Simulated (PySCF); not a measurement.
## Electronic structure of C$_{3}$H$_{13}$FOSi$_{4}$ in real space

```yaml
atoms:
  - { symbol: F, position_ang: [-1.1030, -3.4623, -0.3532] }
  - { symbol: C, position_ang: [-0.3647, -2.3474, -0.0508] }
  - { symbol: C, position_ang: [0.9434, -2.5150, 0.0949] }
  - { symbol: Si, position_ang: [2.2423, -1.2377, 0.5177] }
  - { symbol: O, position_ang: [1.6370, 0.2579, 0.3445] }
  - { symbol: Si, position_ang: [1.7435, 1.8756, 0.3926] }
  - { symbol: Si, position_ang: [-1.4515, -0.7931, 0.0607] }
  - { symbol: C, position_ang: [-1.2191, 0.2208, -1.5250] }
  - { symbol: Si, position_ang: [-2.1879, 1.8500, -1.5777] }
  - { symbol: H, position_ang: [1.3282, -3.5223, -0.0277] }
  - { symbol: H, position_ang: [3.3753, -1.3533, -0.4064] }
  - { symbol: H, position_ang: [2.6733, -1.3764, 1.9118] }
  - { symbol: H, position_ang: [1.8094, 2.3231, -0.9976] }
  - { symbol: H, position_ang: [0.5368, 2.3210, 1.0817] }
  - { symbol: H, position_ang: [2.9563, 2.2464, 1.1213] }
  - { symbol: H, position_ang: [-1.1067, -0.0541, 1.2771] }
  - { symbol: H, position_ang: [-2.8274, -1.2976, 0.1575] }
  - { symbol: H, position_ang: [-0.1579, 0.4386, -1.6390] }
  - { symbol: H, position_ang: [-1.5014, -0.3879, -2.3856] }
  - { symbol: H, position_ang: [-1.8526, 2.6821, -0.4212] }
  - { symbol: H, position_ang: [-1.8565, 2.5777, -2.8081] }
  - { symbol: H, position_ang: [-3.6270, 1.5732, -1.5738] }
```

Geometry: GFN2-xTB.

All numbers below come from PBE0/pcSseg-1, SCF density, gas phase, non-relativistic in PySCF 2.14.0.

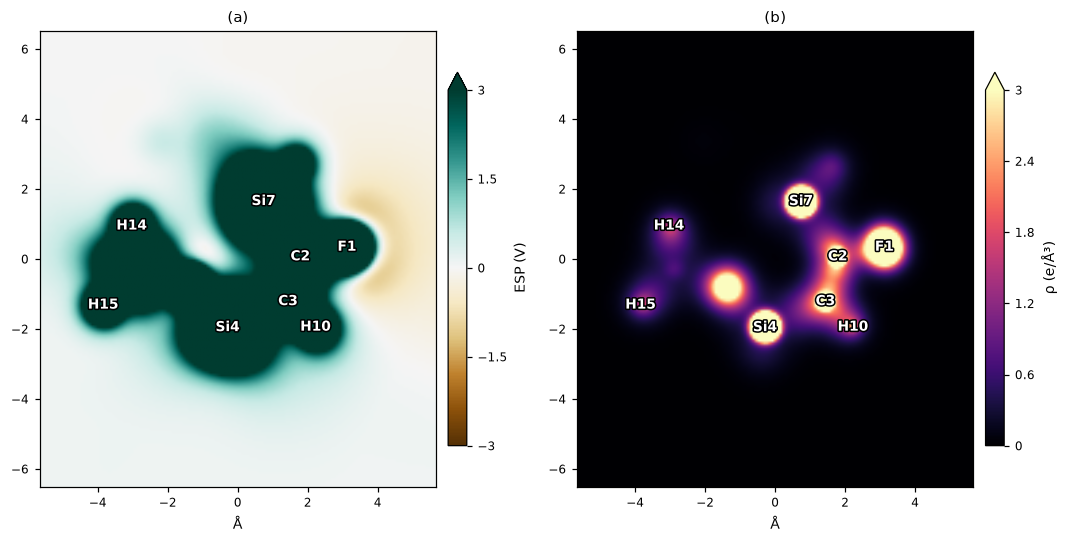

Figure 1. (a) molecular electrostatic potential; (b) total electron density on the plane of atoms Si4, C3 and H10.

Q: Read the bonding off the picture.

A: The plane passes through F, C, Si and H nuclei. C–C (1.33 Å): ρ is about 2.3 e/Å³ halfway. C–F (1.37 Å): the density is about 2.1 e/Å³ at the midpoint, with its minimum of 1.6 e/Å³ about 0.5 Å from C. C–Si (1.87 Å): the density is about 0.95 e/Å³ at the midpoint. C–H (1.09 Å): ρ at the midpoint is about 2 e/Å³. In this plane, outside the dense part of the molecule, the potential is most negative (−1.0 V) near F1.

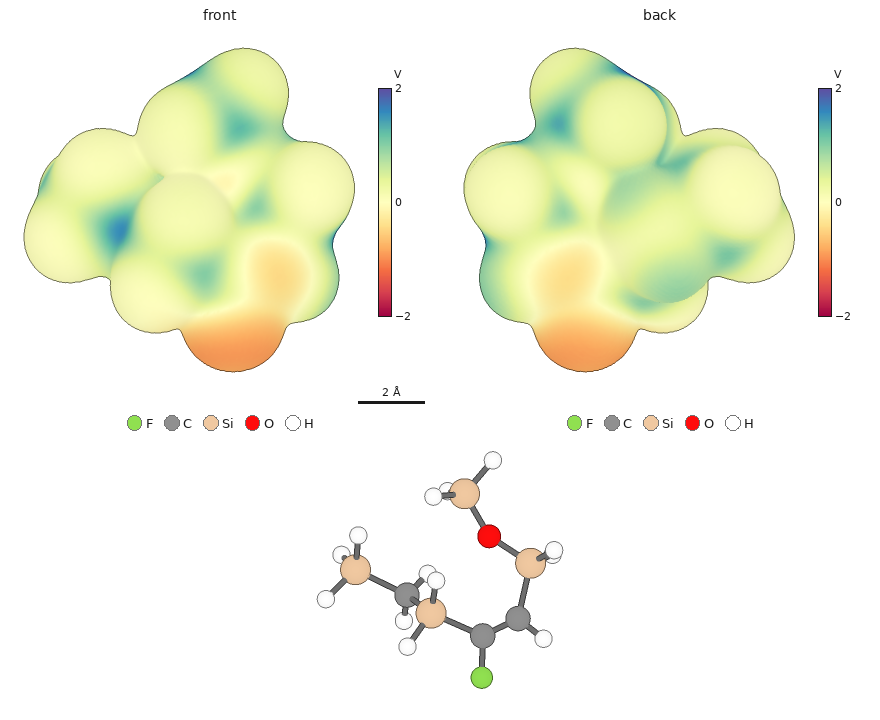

Figure 2. The electrostatic potential painted on the density surface at 0.002 e/bohr³, seen from the front and from behind; the colour scale runs from red (negative) to blue (positive). The bare structure is drawn below in the same view.

Q: Describe the electrostatic potential map.

A: The most negative region (about −0.9 V) lies over F1, the most positive (about +1.7 V) over Si4 and Si6.

The PBE0/pcSseg-1 NMR shielding run behind this (22 atoms in its input) needed 72 s on one thread of Arm Neoverse V2, with a peak memory of 1.2 GiB. The host was shared with other jobs.
